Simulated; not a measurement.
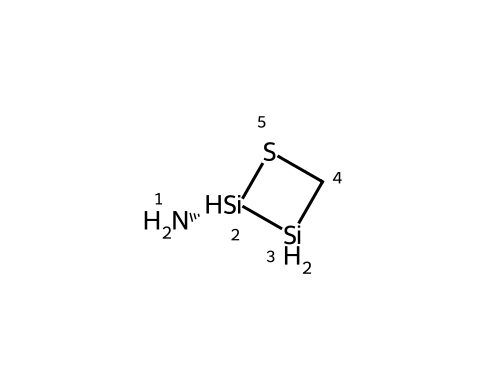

A structural formula, with wedges where it has stereocentres; small numbers name the atoms. The configuration is that of a computed structure (PBE-D4/def2-SVP).

Q: What are the Cahn–Ingold–Prelog descriptors?

A: Si2: S.

Q: Write the isomeric SMILES.

A: N[Si@H]1[SiH2]CS1

Run time: the calculation behind this (12 atoms in its input) took 11 s of wall time on 4 threads of Arm Neoverse V2. The host was shared, and the program was a development build.
